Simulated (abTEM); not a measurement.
# How AlRh diffracts electrons along [001]

AlRh (space group Pm3̄m, No. 221), a = 3.011 Å. A parallel beam of 200 keV electrons enters along [001]; the intensities behind ever thicker crystals come from a multislice simulation (abTEM) with the atoms at rest. Each diffracted beam stands for itself alone; its equivalents by symmetry are as strong.

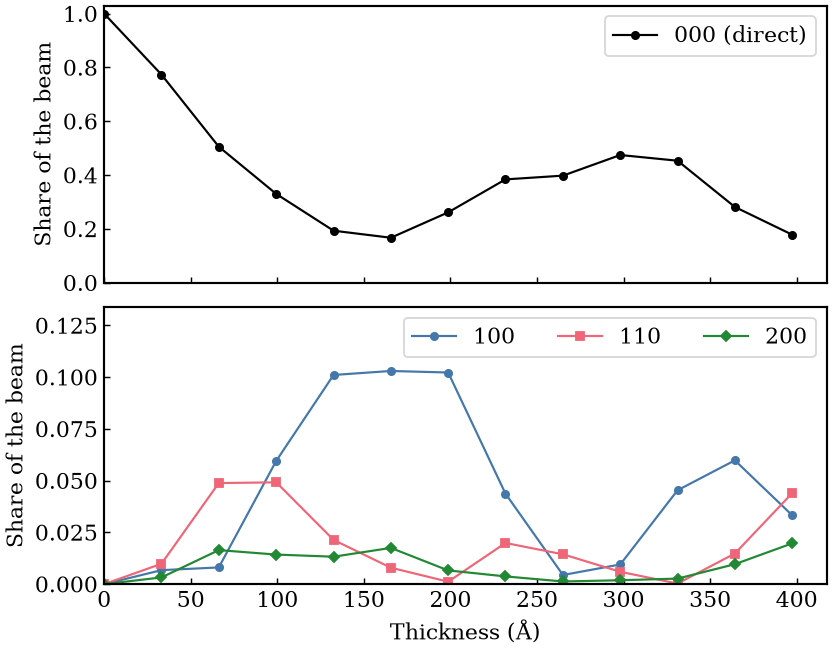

The direct beam falls to 17 % near 166 Å and is back at 47 % near 298 Å. Electrons scatter so strongly that those in the diffracted beams are scattered back again; in thick crystals intensity swings to and fro between the beams. The strongest diffracted beam, 100, reaches 10.3 % at 166 Å. The potential includes the change by bonding. With free atoms instead, the largest difference among the thicknesses shown is on 000 at 298 Å: 49.7 instead of 47.5 %. The points lie 33 Å apart, so quicker swings would not show. The run says nothing on whether this crystal structure is the stable one.

Measured cost: 13 s on 1 thread of Intel Xeon at 2.80GHz (Skylake/Cascade Lake), shared host (abTEM, diffraction pattern, AlRh).
